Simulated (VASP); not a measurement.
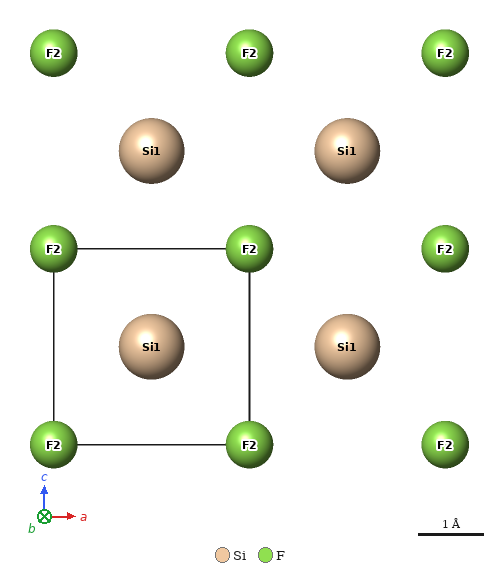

Starting structure of a crystal of SiF (a generated structure, set up in Pm-3m). Style: ball-and-stick. Shown: the cell of the calculation, repeated 2 × 1 × 2 with one cell outlined, along the b axis.

The run lets cell and atoms move.

These are results of VASP, Kohn-Sham DFT of a periodic cell, SCAN, VASP PAW PBE potentials, recommended, not measurements.

Input file:
```
PREC = Accurate
ENCUT = 600
EDIFF = 1E-6
ISMEAR = 0
SIGMA = 0.05
LREAL = F
LASPH = T
NELM = 80
ALGO = Normal
ISIF = 3
LWAVE = F
LCHARG = F
METAGGA = SCAN
LMIXTAU = T
IBRION = 2
NSW = 60
EDIFFG = -0.01
```

Run as
```bash
cat potpaw_PBE.64/Si/POTCAR potpaw_PBE.64/F/POTCAR > POTCAR
mpirun -np 1 vasp_std > vasp.out
```

The structure:
```xyz
2
Lattice="3.0286 0.0000 0.0000 0.0000 3.0286 0.0000 0.0000 0.0000 3.0286" Properties=species:S:1:pos:R:3 pbc="T T T"
Si    1.5143    1.5143    1.5143
F     0.0000    0.0000    0.0000
```

**Where does the relaxation end?**

Over 1 geometry step the energy falls by 2.9 meV per cell of the calculation. All forces vanish by symmetry, so only the cell relaxes. The pressure goes from −1.58 to −0.11 GPa. The atoms keep their places relative to the cell (all moves are under 0.005 Å). Cell: a = b = c 3.029 → 3.009 Å (−0.7 %). Volume −2.0 %. The space group stays Pm-3m (No. 221).

History of the run:

```csv
step,"E − E(0), meV/atom","pressure, GPa","volume, Å³/atom"
0,0.00,-1.58,13.890
1,-1.47,-0.11,13.616
```

Time and hardware: the SCAN cell relaxation behind this (2 atoms in its input) took 23 s on one MPI rank of Intel Xeon 6975P-C (Granite Rapids). The host was shared with other jobs, which can slow a run.
